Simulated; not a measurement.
# CsAl3: structure types compared

Aim: relax 2 candidate structures of CsAl3 by the same steps and rank them by energy.

Computed with an electronic-structure code (DFT PBE, scalar-relativistic, plane waves, PAW, unless a step's input says otherwise).

## 1. The system as given

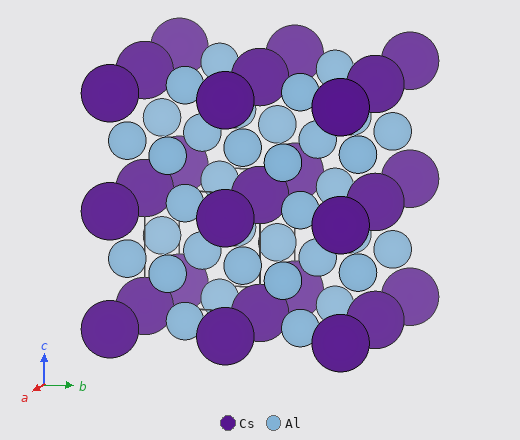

Start, viewed slightly off an axis; caesium purple, aluminium light blue. 2×2×2 cells are drawn. Atoms on the faces are drawn again on the opposite ones.

As a file:

```cif
data_structure
_symmetry_space_group_name_H-M 'Pm-3m'
_symmetry_Int_Tables_number 221
_cell_length_a 4.4565
_cell_length_b 4.4565
_cell_length_c 4.4565
_cell_angle_alpha 90.000
_cell_angle_beta 90.000
_cell_angle_gamma 90.000
_cell_volume 88.51
loop_
_atom_site_label
_atom_site_type_symbol
_atom_site_symmetry_multiplicity
_atom_site_Wyckoff_symbol
_atom_site_fract_x
_atom_site_fract_y
_atom_site_fract_z
_atom_site_occupancy
Cs1 Cs 1 a 0.00000 0.00000 0.00000 1
Al1 Al 3 c 0.00000 0.50000 0.50000 1
```

This is candidate A: Cu3Au (L1_2) type (Pm-3m, No. 221).

## 2. Probe: one point at the start (candidate A)

input.yaml reads:

```yaml
crystal:
  lattice:
    - [4.4565403209, 0.0, 0.0]
    - [0.0, 4.4565403209, 0.0]
    - [0.0, 0.0, 4.4565403209]
  atoms:
    - { symbol: Cs, position: [0.0, 0.0, 0.0] }
    - { symbol: Al, position: [0.0, 0.5, 0.5] }
    - { symbol: Al, position: [0.5, 0.0, 0.5] }
    - { symbol: Al, position: [0.5, 0.5, 0.0] }
basis:
  ecutwfc: 420
kpoints:
  mp_grid: { grid: [4, 4, 4] }
hamiltonian:
  xc: pbe
scf:
  occupations: { method: gaussian, width: 0.1 }
  lower_state_search: "off"
output:
  forces: true
  stress: true
  eigenvalues: true
```

On the command line:

```console
> dft run input.yaml --threads 1 --pin off --max-ram 2560MiB --backend cpu --events-out ev --progress --plain --runs-dir out
```

The program printed, cut to the lines that bear on the results:

```text
[...]
SCF converged after 6 iterations
Free energy (F): -7279.466219 eV
[...]
E sigma→0 (E₀):  -7279.456278 eV
Entropy (-TS):   -0.019882 eV (-4.971 meV/atom)
Fermi energy:    8.083371 eV
[...]
--- Forces (eV/Å), atoms counted from 1 ---
  atom   1  Cs    -0.00000000     0.00000000    -0.00000000
  atom   2  Al     0.00000000     0.00000000    -0.00000000
  atom   3  Al    -0.00000000    -0.00000000     0.00000000
  atom   4  Al    -0.00000000    -0.00000000     0.00000000
[...]
--- Stress (GPa, compression-positive) ---
        8.668092       0.000000       0.000000
        0.000000       8.668092       0.000000
        0.000000       0.000000       8.668092
  P = ⅓ Tr σ = 8.6681 GPa (86.681 kbar)
--- Band table (eV; the first three rows and the last of 10) ---
  k-point 0: bands = ["-13.8217", "-1.0349", "-1.0349", "-1.0349", "0.3171", "5.4889", "5.4889", "7.9547", "7.9547", "7.9547", "11.5232", "11.5232", "11.5232"]
[...]
```

Run time: 1 s. Hardware: 1 thread of Arm Neoverse V2, shared host; peak memory 0.29 GiB.

From the probe: pressure 8.7 GPa, largest force 0.00 eV/Å, gap on this mesh none (metal). With stress or forces this large, a rough relaxation on a coarse mesh goes ahead of the careful one.

## 3. A loose first relaxation (candidate A)

input.yaml, as its differences from that of step 2:

```diff
@@ -23 +23,6 @@
   eigenvalues: true
+relax:
+  adjacent_minimum: "off"
+  f_tol: 0.04
+  max_steps: 70
+  cell: { stress_tol: 0.4 }
```

On the command line:

```console
> dft run input.yaml --threads 1 --pin off --max-ram 2560MiB --backend cpu --events-out ev --progress --plain --runs-dir out
```

The program printed:

```text
Warning: RAYON_NUM_THREADS=1 ignored (pool sized by the plan → 1); use --threads N
Engine: dft, aarch64-unknown-linux-gnu
Pseudopotentials: kind: paw
Pseudopotential: Cs, paw, valence charge 9, recommended cutoff 420 eV (normal), Cs.paw
Pseudopotential: Al, paw, valence charge 3, recommended cutoff 420 eV (normal), Al.paw
Functional definition: PBE
  parameter kappa = 0.804
  parameter beta = 0.06672455060314922
  exchange = pbe_x(kappa = kappa, mu = beta*pi^2/3)
  correlation = pbe_c(beta = beta)
Crystal: 4 atoms, lattice volume = 88.510 Å³
Basis set: ecut = 420 eV, 1743 PW (Γ), exchange–correlation on 60×60×60 points (8 copies of the dense FFT grid, shifted against one another)
Bands: 13, of which v1, the nominal top of the filled ones, is band 9 counted from 1 (8 counted from 0)
Symmetry: 48 space group operations
Space group: Pm-3m (ITA 221), of the structure as read, at distance tolerance 4.5e-5 Å
k-points: 10 of 64
Non-local potential: Cs, projectors of the file, l = 0: 3, l = 1: 2, l = 2: 2, l = 3: 2
Non-local potential: Al, projectors of the file, l = 0: 2, l = 1: 2, l = 2: 1
PAW form: soft (Blöchl's): semilocal exchange-correlation on the pseudo side does not see the compensation charge
PAW one-centre angular grid: Cs, 194 points (default); XC on 64 Gauss nodes
PAW one-centre angular grid: Al, 110 points (default); XC on 64 Gauss nodes
Initial density: superposition of atomic densities (neutral atoms: chi_scale 0, normalization atom), corrected by the library's trained network
Initial wavefunctions: pseudopotential atomic-orbital guess
Functional: x = pbe(κ = 0.804, μ = 0.2195149727645171), c = pbe(β = 0.06672455060314922)
SCF iter   1: F=—  HF=-7279.467186 eV  |F-HF|=—  |Δ(HF+E_count)|=         —  Δρ=2.75e-3  dr2=1.57e-2  ethr=1.77e-3  ⟨swp⟩=7.3  Hψ=923  notcnv=0
preconditioner: auto → Resta (q_TF=auto, 2.092 Å⁻¹)  ε∞=5.8  [insulator: Δε(μ)=0.169 eV  Ē_g=7.233 eV  σ=0.100 eV  W_gap=0.54  n_scr=18 (ndim 8)  ℏωp=15.8 eV  f_vac=0.000  D(μ)=4.08/eV (n_scr^D=32)  ε∞_Penn≈5.8]
SCF iter   2: F=—  HF=-7279.465961 eV  |F-HF|=—  |Δ(HF+E_count)|=   1.23e-3  Δρ=1.22e-3  dr2=3.10e-3  ethr=8.72e-5  ⟨swp⟩=2.5  Hψ=249  notcnv=0
SCF iter   3: F=—  HF=-7279.466131 eV  |F-HF|=—  |Δ(HF+E_count)|=   1.70e-4  Δρ=2.46e-4  dr2=6.51e-5  ethr=1.72e-5  ⟨swp⟩=2.5  Hψ=216  notcnv=0
SCF iter   4: F=—  HF=-7279.466219 eV  |F-HF|=—  |Δ(HF+E_count)|=   8.80e-5  Δρ=5.04e-5  dr2=3.14e-6  ethr=3.61e-7  ⟨swp⟩=2.0  Hψ=212  notcnv=0
iter 5 did not close the SCF: its close was put off for the readings that it lacked (scf_convergence_deferred on its scf_iter line)
SCF iter   5: F=-7279.466219 eV  HF=-7279.466219 eV  |F-HF|=5.05e-10  |Δ(HF+E_count)|=   6.77e-8  Δρ=6.35e-6  dr2=4.38e-8  ethr=1.75e-8  ⟨swp⟩=2.5  Hψ=219  notcnv=0
SCF iter   6: F=-7279.466219 eV  HF=-7279.466219 eV  |F-HF|=1.20e-10  |Δ(HF+E_count)|=   3.80e-9  Δρ=8.44e-7  dr2=4.80e-10  ethr=2.43e-10  ⟨swp⟩=3.6  Hψ=542  notcnv=0
SCF 1 converged in 6 iterations: F = -7279.466219 eV  dr2 = 4.80e-10
relax step   1: F+E_penalty+E_count = -7279.46621914 eV  Δ(F+E_penalty+E_count) = +0.000e0 eV  max|allowed force component| = 1.081e-30 eV/Å  Δτ_max = 0.0000 Å  P = +8.668 GPa  Ω = 88.510 Å³  (6 SCF iters, dr2 threshold 1.00e-7 eV, accepted)
Crystal: 4 atoms, lattice volume = 102.096 Å³
Basis set: ecut = 420 eV, 1935 PW (Γ), exchange–correlation on 60×60×60 points (8 copies of the dense FFT grid, shifted against one another)
Initial density: handed on by an earlier stage of this run
Initial wavefunctions: those handed on with the density
iter 1 solved again at ethr=1.70e-4 eV; its pass at ethr=3.10e-3 eV (dr2=3.05e-2 eV) is discarded
SCF iter   1: F=—  HF=-7279.907922 eV  |F-HF|=—  |Δ(HF+E_count)|=         —  Δρ=3.77e-3  dr2=3.17e-2  ethr=1.70e-4  ⟨swp⟩=1.0  Hψ=1005  notcnv=0
preconditioner: auto → Resta (q_TF=auto, 2.043 Å⁻¹)  ε∞=5.5  [insulator: Δε(μ)=0.231 eV  Ē_g=6.932 eV  σ=0.100 eV  W_gap=0.67  n_scr=18 (ndim 8)  ℏωp=14.7 eV  f_vac=0.000  D(μ)=2.05/eV (n_scr^D=18)  ε∞_Penn≈5.5]
SCF iter   2: F=—  HF=-7279.897577 eV  |F-HF|=—  |Δ(HF+E_count)|=   1.03e-2  Δρ=1.94e-3  dr2=8.04e-3  ethr=1.70e-4  ⟨swp⟩=1.8  Hψ=200  notcnv=0
SCF iter   3: F=—  HF=-7279.894188 eV  |F-HF|=—  |Δ(HF+E_count)|=   3.39e-3  Δρ=3.68e-4  dr2=1.53e-4  ethr=4.47e-5  ⟨swp⟩=2.2  Hψ=218  notcnv=0
SCF iter   4: F=—  HF=-7279.893969 eV  |F-HF|=—  |Δ(HF+E_count)|=   2.18e-4  Δρ=3.47e-5  dr2=1.37e-6  ethr=8.49e-7  ⟨swp⟩=2.3  Hψ=205  notcnv=0
SCF iter   5: F=-7279.893970 eV  HF=-7279.893970 eV  |F-HF|=9.46e-9  |Δ(HF+E_count)|=   3.30e-7  Δρ=5.27e-6  dr2=3.24e-8  ethr=2.22e-9  ⟨swp⟩=6.2  Hψ=646  notcnv=0
SCF 2 converged in 5 iterations: F = -7279.893970 eV  dr2 = 3.24e-8
relax step   2: F+E_penalty+E_count = -7279.89396976 eV  Δ(F+E_penalty+E_count) = -4.278e-1 eV  max|allowed force component| = 3.944e-31 eV/Å  Δτ_max = 0.0000 Å  P = +2.181 GPa  Ω = 102.096 Å³  energy of the carried Pulay correction = -1.892e-3 eV  (5 SCF iters, dr2 threshold 4.00e-7 eV, accepted)
Crystal: 4 atoms, lattice volume = 107.640 Å³
Basis set: ecut = 420 eV, 2103 PW (Γ), exchange–correlation on 60×60×60 points (8 copies of the dense FFT grid, shifted against one another)
iter 1 solved again at ethr=1.12e-5 eV; its pass at ethr=3.10e-3 eV (dr2=2.02e-3 eV) is discarded
SCF iter   1: F=—  HF=-7279.941083 eV  |F-HF|=—  |Δ(HF+E_count)|=         —  Δρ=1.07e-3  dr2=2.11e-3  ethr=1.12e-5  ⟨swp⟩=2.0  Hψ=974  notcnv=0
preconditioner: auto → Resta (q_TF=auto, 2.025 Å⁻¹)  ε∞=5.5  [insulator: Δε(μ)=0.205 eV  Ē_g=6.772 eV  σ=0.100 eV  W_gap=0.66  n_scr=18 (ndim 8)  ℏωp=14.3 eV  f_vac=0.000  D(μ)=2.09/eV (n_scr^D=18)  ε∞_Penn≈5.5]
SCF iter   2: F=—  HF=-7279.940463 eV  |F-HF|=—  |Δ(HF+E_count)|=   6.19e-4  Δρ=6.06e-4  dr2=6.69e-4  ethr=1.12e-5  ⟨swp⟩=1.0  Hψ=130  notcnv=0
SCF iter   3: F=—  HF=-7279.940217 eV  |F-HF|=—  |Δ(HF+E_count)|=   2.47e-4  Δρ=1.03e-4  dr2=1.35e-5  ethr=3.71e-6  ⟨swp⟩=2.6  Hψ=216  notcnv=0
SCF iter   4: F=—  HF=-7279.940006 eV  |F-HF|=—  |Δ(HF+E_count)|=   2.11e-4  Δρ=1.07e-5  dr2=1.38e-7  ethr=2.22e-9  ⟨swp⟩=4.7  Hψ=703  notcnv=0
SCF iter   5: F=-7279.940006 eV  HF=-7279.940006 eV  |F-HF|=8.00e-11  |Δ(HF+E_count)|=   5.27e-8  Δρ=2.35e-6  dr2=7.44e-9  ethr=7.66e-10  ⟨swp⟩=2.0  Hψ=455  notcnv=0
SCF 3 converged in 5 iterations: F = -7279.940006 eV  dr2 = 7.44e-9
relax step   3: F+E_penalty+E_count = -7279.94000568 eV  Δ(F+E_penalty+E_count) = -4.604e-2 eV  max|allowed force component| = 2.753e-31 eV/Å  Δτ_max = 0.0000 Å  P = +0.604 GPa  Ω = 107.640 Å³  energy of the carried Pulay correction = -2.589e-3 eV  (5 SCF iters, dr2 threshold 4.00e-7 eV, accepted)
Crystal: 4 atoms, lattice volume = 109.924 Å³
Basis set: ecut = 420 eV, 2109 PW (Γ), exchange–correlation on 60×60×60 points (8 copies of the dense FFT grid, shifted against one another)
iter 1 solved again at ethr=1.58e-6 eV; its pass at ethr=3.10e-3 eV (dr2=2.84e-4 eV) is discarded
SCF iter   1: F=—  HF=-7279.944893 eV  |F-HF|=—  |Δ(HF+E_count)|=         —  Δρ=4.07e-4  dr2=2.96e-4  ethr=1.58e-6  ⟨swp⟩=2.0  Hψ=1019  notcnv=0
preconditioner: auto → Resta (q_TF=auto, 2.018 Å⁻¹)  ε∞=5.4  [insulator: Δε(μ)=0.194 eV  Ē_g=6.721 eV  σ=0.100 eV  W_gap=0.65  n_scr=18 (ndim 8)  ℏωp=14.2 eV  f_vac=0.000  D(μ)=2.17/eV (n_scr^D=18)  ε∞_Penn≈5.4]
SCF iter   2: F=—  HF=-7279.944625 eV  |F-HF|=—  |Δ(HF+E_count)|=   2.68e-4  Δρ=2.36e-4  dr2=1.02e-4  ethr=1.58e-6  ⟨swp⟩=1.0  Hψ=130  notcnv=0
SCF iter   3: F=—  HF=-7279.944590 eV  |F-HF|=—  |Δ(HF+E_count)|=   3.45e-5  Δρ=3.53e-5  dr2=1.53e-6  ethr=5.66e-7  ⟨swp⟩=2.5  Hψ=203  notcnv=0
SCF iter   4: F=-7279.944590 eV  HF=-7279.944590 eV  |F-HF|=9.69e-9  |Δ(HF+E_count)|=   1.41e-7  Δρ=4.58e-6  dr2=2.56e-8  ethr=2.22e-9  ⟨swp⟩=5.6  Hψ=631  notcnv=0
SCF 4 converged in 4 iterations: F = -7279.944590 eV  dr2 = 2.56e-8
relax step   4: F+E_penalty+E_count = -7279.94459044 eV  Δ(F+E_penalty+E_count) = -4.585e-3 eV  max|allowed force component| = 1.613e-31 eV/Å  Δτ_max = 0.0000 Å  P = +0.090 GPa  Ω = 109.924 Å³  energy of the carried Pulay correction = -2.865e-3 eV  (4 SCF iters, dr2 threshold 4.00e-7 eV, accepted)
Basis set: ecut = 420 eV, 2109 PW (Γ), exchange–correlation on 72×72×72 points (8 copies of the dense FFT grid, shifted against one another)
Initial wavefunctions: pseudopotential atomic-orbital guess (no wavefunctions were taken with the density)
iter 1 solved again at ethr=2.28e-7 eV; its pass at ethr=3.10e-3 eV (dr2=4.10e-5 eV) is discarded
SCF iter   1: F=—  HF=-7279.953009 eV  |F-HF|=—  |Δ(HF+E_count)|=         —  Δρ=1.32e-4  dr2=2.19e-6  ethr=2.28e-7  ⟨swp⟩=3.0  Hψ=1279  notcnv=0
preconditioner: auto → Resta (q_TF=auto, 2.018 Å⁻¹)  ε∞=5.5  [insulator: Δε(μ)=0.194 eV  Ē_g=6.715 eV  σ=0.100 eV  W_gap=0.65  n_scr=18 (ndim 8)  ℏωp=14.2 eV  f_vac=0.000  D(μ)=2.17/eV (n_scr^D=18)  ε∞_Penn≈5.5]
SCF iter   2: F=—  HF=-7279.952958 eV  |F-HF|=—  |Δ(HF+E_count)|=   5.12e-5  Δρ=6.96e-5  dr2=5.95e-7  ethr=1.21e-8  ⟨swp⟩=2.0  Hψ=189  notcnv=0
SCF iter   3: F=—  HF=-7279.952971 eV  |F-HF|=—  |Δ(HF+E_count)|=   1.33e-5  Δρ=2.52e-6  dr2=2.94e-9  ethr=3.30e-9  ⟨swp⟩=2.0  Hψ=210  notcnv=0
SCF iter   4: F=-7279.952971 eV  HF=-7279.952971 eV  |F-HF|=5.37e-11  |Δ(HF+E_count)|=   9.96e-9  Δρ=2.30e-7  dr2=3.95e-11  ethr=1.42e-11  ⟨swp⟩=5.5  Hψ=597  notcnv=0
SCF 5 converged in 4 iterations: F = -7279.952971 eV  dr2 = 3.95e-11
relax step   5: F+E_penalty+E_count = -7279.95297144 eV  Δ(F+E_penalty+E_count) = -8.381e-3 eV  max|allowed force component| = 3.287e-31 eV/Å  Δτ_max = 0.0000 Å  P = +0.182 GPa  Ω = 109.924 Å³  stress off target by 1.82e-1 GPa  SCF on the basis re-selected at this cell (its energy is not comparable with the rows above)  (4 SCF iters)
basis re-selected at this cell: Δ(F+E_penalty+E_count) = -8.381e-3 eV, ΔP = +0.091 GPa vs the last step (what re-selecting the basis moved, of the pressure what is left beyond the Pulay correction that the steps carried, after the strain that the cell walked since its last selection, with what the two solves' SCF thresholds leave and, on support functions, any second-order correction that the steps lacked; it is no measure of the basis error at this ecutwfc). The dense FFT grid was sized anew with the basis: this SCF ran on 36×36×36 points, the steps before it on 30×30×30, so part of this shift can come from that change (see relax.cell in the input reference). This SCF's stress stands 1.82e-1 GPa from its target on what of the cell is left free (relax.cell.stress_tol is 4.00e-1 GPa) and its largest allowed force component is 3.29e-31 eV/Å (relax.f_tol is 4.00e-2 eV/Å): within both
SCF converged after 4 iterations
Free energy (F): -7279.952971 eV
Harris-Foulkes:  -7279.952971 eV  (|F-HF|=5.37e-11)
Internal energy: -7279.942118 eV  (E = F + TS)
E sigma→0 (E₀):  -7279.947544 eV
Entropy (-TS):   -0.010854 eV (-2.713 meV/atom)
Fermi energy:    5.852457 eV
--- Per-component energies (eV) ---
  E_band       = -18.128539
  E_kinetic    = 201.864255
  E_local      = -232.485248  (includes V_loc(G=0)·N_el)
  E_nonlocal   = 63.481093
  E_hartree    = 93.621904
  E_xc         = -288.688738
  E_vxc        = -207.082161  (∫ρ·V_xc dr)
  E_paw        = -6468.062095  (= ΣΔE_a)
  E_vpaw       = -31.150277  (= ΣTr[D̂ρ^β])
  E_aug_tail   = -0.000007  (compensation charges beyond the density's cutoff)
  E_ewald      = -649.673281
  E_smearing   = -0.010854  (= −TS)
  E_closure    = -0.000000  (closes the sum)
  Σ components = -7279.952971   (vs F -7279.952971, Δ=0.00e0)
--- Forces (eV/Å), atoms counted from 1 ---
  atom   1  Cs    -0.00000000     0.00000000    -0.00000000
  atom   2  Al     0.00000000    -0.00000000    -0.00000000
  atom   3  Al     0.00000000    -0.00000000     0.00000000
  atom   4  Al    -0.00000000     0.00000000     0.00000000
  max |Σ_I F_I| component: 2.63e-31 eV/Å
--- Stress (GPa, compression-positive) ---
        0.181837      -0.000000      -0.000000
       -0.000000       0.181837      -0.000000
       -0.000000      -0.000000       0.181837
  P = ⅓ Tr σ = 0.1818 GPa (1.818 kbar)
--- Band table (eV; the first three rows and the last of 10) ---
  k-point 0: bands = ["-15.7788", "-2.8846", "-2.8846", "-2.8846", "-1.1416", "3.4386", "3.4386", "5.6867", "5.6867", "5.6867", "9.0180", "9.0180", "9.0180"]
  k-point 1: bands = ["-15.7671", "-3.3791", "-2.8441", "-2.8441", "-0.3872", "2.6188", "3.7935", "5.4430", "5.4430", "6.3637", "7.0752", "7.9530", "7.9530"]
  k-point 2: bands = ["-15.7554", "-3.7242", "-2.8024", "-2.8024", "0.9038", "1.1265", "4.4768", "5.1542", "5.1542", "5.6733", "7.8322", "7.8322", "8.2373"]
  k-point 9: bands = ["-15.7145", "-3.2454", "-3.2454", "-3.2454", "1.6781", "1.6781", "1.6781", "3.1543", "6.1375", "6.1375", "6.1375", "10.4676", "12.3150"]
--- Relaxed structure (4 steps of the walk, 4 accepted, 1 SCFs on fresh bases) ---
  F+E_penalty+E_count = -7279.95297144 eV   max|allowed force component| = 3.287e-31 eV/Å   (the final SCF, on the basis selected at the relaxed cell)
  cell:  # Å, volume = 109.9243 Å³
    - [4.790320728436714, -7.543225615516673e-34, -1.2839532962581571e-33]
    - [-2.3111159332646827e-33, 4.790320728436714, -2.5679065925163143e-34]
    - [-1.2839532962581571e-33, -1.2839532962581572e-34, 4.790320728436714]
  atoms:
    - { symbol: Cs, position: [-1.219928684941936e-38, 7.693243952097838e-40, -5.495174262629626e-40] }
    - { symbol: Al, position: [1.0221024117850737e-38, 0.5, 0.5] }
    - { symbol: Al, position: [0.5, -9.891313657681263e-40, 0.5] }
    - { symbol: Al, position: [0.5, 0.5, 1.2089383367724266e-39] }
```

Run time: 5.2 s. Hardware: 1 thread of Arm Neoverse V2, shared host; peak memory 0.34 GiB.

The steps of the relaxation:

| step | E - E(step 1) (eV/cell) | largest force component (eV/Å) | pressure (GPa) | volume (Å³) |
| --- | --- | --- | --- | --- |
| 1 | 0.0000 | 0.0000 | 8.67 | 88.51 |
| 2 | -0.4278 | 0.0000 | 2.18 | 102.10 |
| 3 | -0.4738 | 0.0000 | 0.60 | 107.64 |
| 4 | -0.4784 | 0.0000 | 0.09 | 109.92 |
| 5 | -0.4868 | 0.0000 | 0.18 | 109.92 |

Step 1 is the start. Step 5 repeats the geometry before it on a plane-wave basis chosen anew for that cell, so its energy need not be comparable with the rows above.

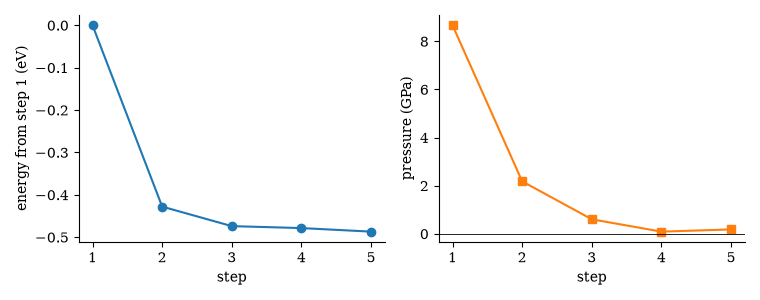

Energy and pressure along the relaxation.

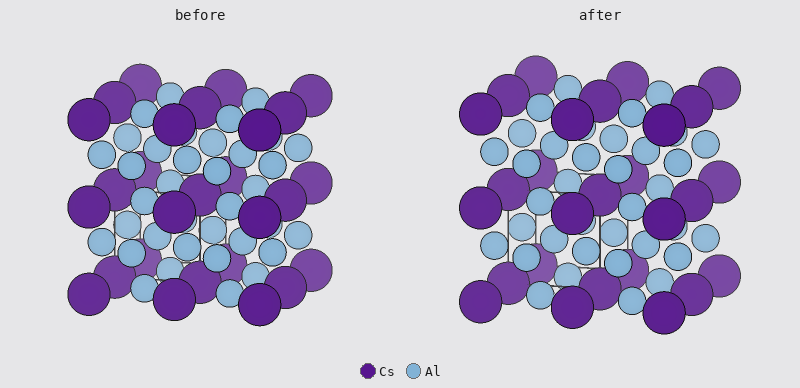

The structure before (left) and after (right) the relaxation, drawn at the same scale.

|  | before | after | change |
| --- | --- | --- | --- |
| a (Å) | 4.457 | 4.790 | +7.5 % |
| b (Å) | 4.457 | 4.790 | +7.5 % |
| c (Å) | 4.457 | 4.790 | +7.5 % |
| volume (Å³/atom) | 22.13 | 27.48 | +24.2 % |
| shortest distance (Å) | 3.151 | 3.387 | +7.5 % |
| space group (0.01 Å) | Pm-3m | Pm-3m | same |

The run keeps the 48 symmetry operations of the start, so it could not have lowered the symmetry.

## 4. Relaxing cell and atoms (candidate A)

input.yaml reads:

```yaml
crystal:
  lattice:
    - [4.7903207284, 0.0, 0.0]
    - [0.0, 4.7903207284, 0.0]
    - [0.0, 0.0, 4.7903207284]
  atoms:
    - { symbol: Cs, position: [0.0, 0.0, 0.0] }
    - { symbol: Al, position: [0.0, 0.5, 0.5] }
    - { symbol: Al, position: [0.5, 0.0, 0.5] }
    - { symbol: Al, position: [0.5, 0.5, 0.0] }
basis:
  ecutwfc: 420
kpoints:
  mp_grid: { grid: [10, 10, 10] }
hamiltonian:
  xc: pbe
scf:
  occupations: { method: gaussian, width: 0.1 }
output:
  forces: true
  stress: true
  eigenvalues: true
relax:
  adjacent_minimum: "off"
  f_tol: 0.01
  max_steps: 80
  cell: { stress_tol: 0.05 }
```

On the command line:

```console
> dft run input.yaml --threads 1 --pin off --max-ram 2560MiB --backend cpu --events-out ev --progress --plain --runs-dir out
```

The program printed, cut to the lines that bear on the results:

```text
Warning: RAYON_NUM_THREADS=1 ignored (pool sized by the plan → 1); use --threads N
[...]
Pseudopotentials: kind: paw
Pseudopotential: Cs, paw, valence charge 9, recommended cutoff 420 eV (normal), Cs.paw
Pseudopotential: Al, paw, valence charge 3, recommended cutoff 420 eV (normal), Al.paw
Functional definition: PBE
[...]
Crystal: 4 atoms, lattice volume = 109.924 Å³
[...]
  cell:  # Å, volume = 111.4398 Å³
    - [4.812234692306289, 5.035504333762459e-34, -2.246918268451775e-34]
    - [4.393527685633382e-34, 4.812234692306289, 0.0]
    - [9.629649721936178e-35, 0.0, 4.812234692306289]
  atoms:
    - { symbol: Cs, position: [3.601663311641334e-35, 2.9315864164639002e-36, -3.350384475945928e-36] }
    - { symbol: Al, position: [-2.764067192651872e-35, 0.5, 0.5] }
    - { symbol: Al, position: [0.5, 6.281970892373453e-36, 0.5] }
    - { symbol: Al, position: [0.5, 0.5, 3.9957832415878325e-48] }
```

It took 23 s on 1 thread of Arm Neoverse V2, shared host; peak memory 0.4 GiB.

The steps of the relaxation:

```
step  energy from step 1 (eV/cell)  largest force component (eV/Å)  pressure (GPa)  volume (Å³)
   1                        0.0000                          0.0000            0.28       109.92
   2                       -0.0009                          0.0000            0.13       110.71
   3                       -0.0011                          0.0000            0.00       111.44
   4                       -0.0013                          0.0000            0.01       111.44
```

Step 1 is the start. Step 4 repeats the geometry before it on a plane-wave basis chosen anew for that cell, so its energy need not be comparable with the rows above.

|  | before | after | change |
| --- | --- | --- | --- |
| a (Å) | 4.790 | 4.812 | +0.5 % |
| b (Å) | 4.790 | 4.812 | +0.5 % |
| c (Å) | 4.790 | 4.812 | +0.5 % |
| volume (Å³/atom) | 27.48 | 27.86 | +1.4 % |
| shortest distance (Å) | 3.387 | 3.403 | +0.5 % |
| space group (0.01 Å) | Pm-3m | Pm-3m | same |

The run keeps the 48 symmetry operations of the start, so it could not have lowered the symmetry.

(Continued in part 2 of 3.)
